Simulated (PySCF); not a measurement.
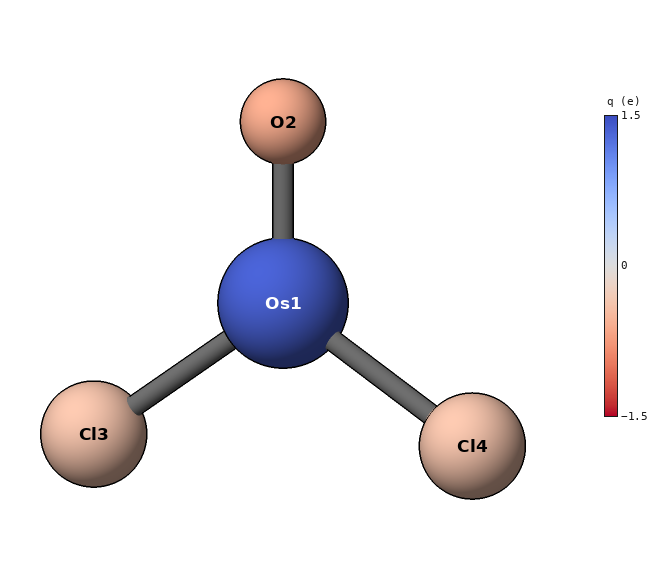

Atoms are coloured by their atomic polar tensor charges. The species is neutral and a spin singlet. Computed geometry: B3LYP/def2-SVP with core potentials optimisation. Other spin states may lie lower. Properties computed with RKS-based B3LYP, Os def2-SVP with ECP60, O def2-SVP, Cl def2-SVP; scalar-relativistic core potentials; density fitting (PySCF 2.14.0).

Give the atomic polar tensor charges atom by atom.

```json
{"atom": "Os1", "value (e)": "1.36"}
{"atom": "O2", "value (e)": "−0.60"}
{"atom": "Cl3", "value (e)": "−0.38"}
{"atom": "Cl4", "value (e)": "−0.38"}
```

The PySCF run behind this (4 atoms in its input) needed 50 s (wall time) on 4 threads (processor not recorded).
